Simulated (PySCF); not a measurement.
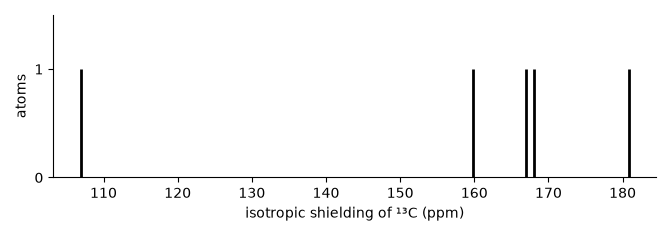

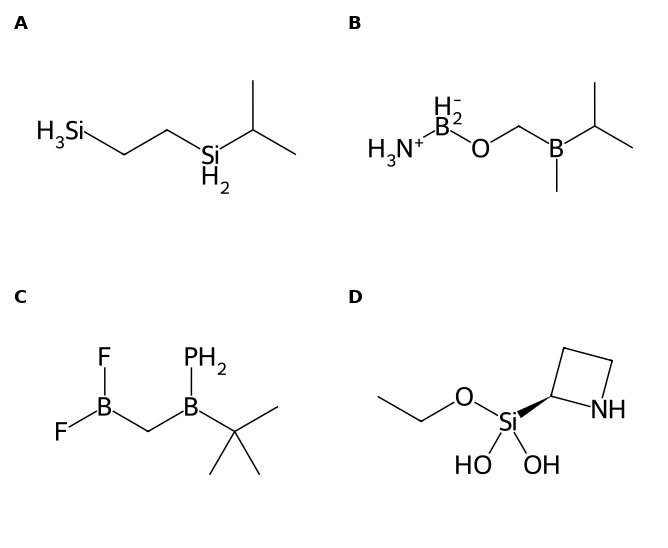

The sticks are computed shieldings of one of the molecules, for one fixed geometry (GFN2-xTB) with near-equal lines merged to their mean. Low shielding means a high chemical shift. Method: GIAO PBE0/pcSseg-1 NMR shielding, non-relativistic, gas phase (PySCF 2.14.0).

Which molecule gives this pattern?

Answer. B, `CB(CO[BH2-][NH3+])C(C)C`. Its 5 C atoms give lines at 106.9, 159.8, 167.0, 168.1, 180.8 ppm.

The geometry is semi-empirical. Around B, P, Si such bond lengths and angles can be off by a tenth of an ångström or more and by several degrees, and values that hang on the shape move with them.

Cost: 4 timed runs behind this (PBE0/pcSseg-1 NMR shielding; inputs of 23 to 26 atoms) took 66 s to 2.5 min of wall time each, on one thread of Intel Xeon at 2.5 GHz or Intel Xeon at 2.7 GHz. The hosts were shared with other jobs, which can slow a run.
